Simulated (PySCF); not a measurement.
# C5H7ClO (SMILES CC(C)(Cl)C=C=O): what the fields show

The calculation's input:

```
{"job": {"kind": "nmr", "xc": "PBE0", "basis": "pcSseg-1"}, "charge": 0, "multiplicity": 1}
C     -0.030922    -1.210260     0.675965
C     -0.240903     0.230225     0.235406
C     -1.407062     0.366473    -0.730479
Cl    -0.678565     1.191994     1.735564
C      1.002928     0.832659    -0.340185
C      2.200988     0.379522    -0.143328
O      3.275401    -0.041726    -0.014883
H      0.231479    -1.821049    -0.186238
H      0.770730    -1.276598     1.408233
H     -0.941172    -1.604493     1.121621
H     -2.312822    -0.036753    -0.284711
H     -1.579590     1.409887    -0.981449
H     -1.188265    -0.183639    -1.643637
H      0.897095     1.763285    -0.874045
```

Launched as:

```sh
OMP_NUM_THREADS=1 python probes_run.py task.json out
```

Geometry: GFN2-xTB.

Method: PBE0/pcSseg-1, SCF density, gas phase, non-relativistic in PySCF.

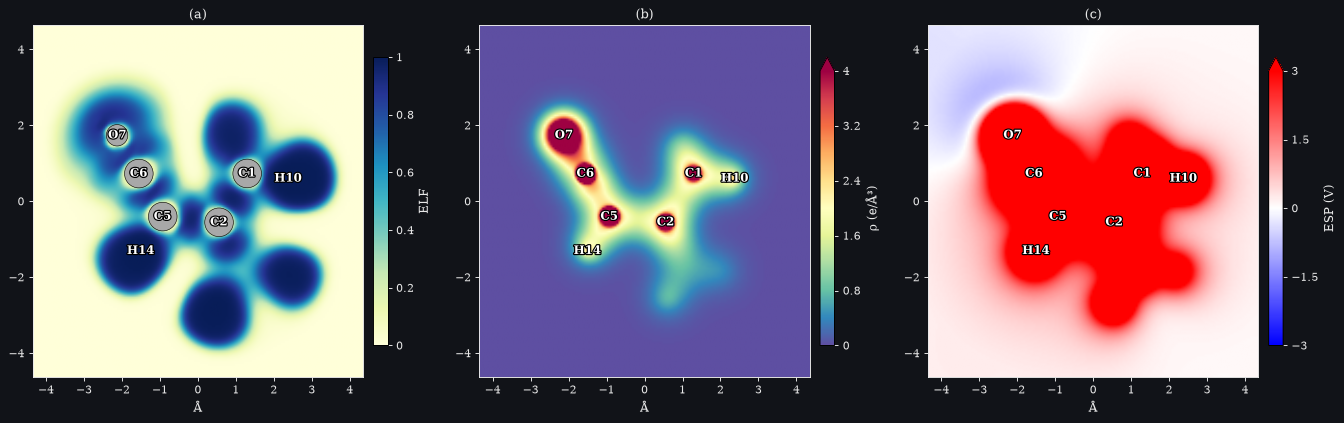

Figure 1. (a) ELF; (b) total electron density; (c) electrostatic potential on the plane of atoms C6, C5 and H14. Grey discs cover the atomic cores in the ELF map.

Q: Interpret the plot.

A:
- The plane passes through C, O and H nuclei.
- C–O (1.16 Å): ρ is about 3.6 e/Å³ halfway; the ELF peaks at about 0.85 between the atoms: a multiple bond.
- C–C (1.30 Å): ρ at the midpoint is about 2.3 e/Å³; the ELF peaks at about 0.90 between the atoms; a short, multiple covalent bond.
- C–H (1.08 Å): the density is about 2 e/Å³ at the midpoint; the ELF climbs to about 1 towards the hydrogen, as it does in any bond to H; a covalent bond by its length.
- C–C (1.50 Å): ρ at the midpoint is about 1.7 e/Å³; the ELF peaks at about 0.95 between the atoms, as expected for a shared electron pair.
- The ELF also peaks beside O7, away from the bonds: lone-pair regions.
- In this plane, outside the dense part of the molecule, the potential is most negative (−0.8 V) near O7.

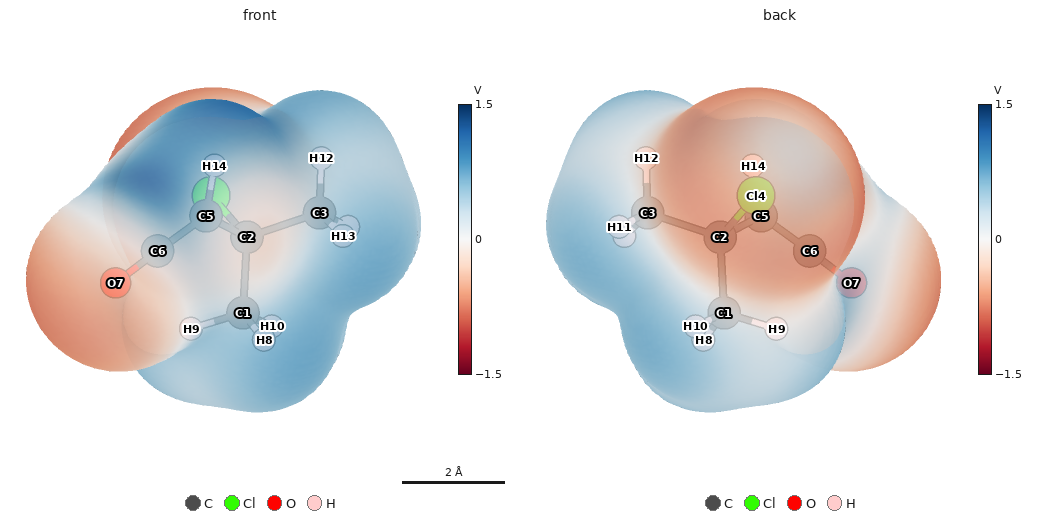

Figure 2. The molecular electrostatic potential painted on the density surface at 0.001 e/bohr³, seen from the front and from behind; red is negative and blue positive.

Q: Describe the electrostatic potential map.

A: The most negative region (about −0.8 V) lies over Cl4 and O7, the most positive (about +1.1 V) over C6 and H14.

Timing: the PBE0/pcSseg-1 NMR shielding run behind this (14 atoms in its input) took 24 s of wall time on one thread of Arm Neoverse V1, with a peak memory of 0.73 GiB. The host was shared with other jobs, which can slow a run.
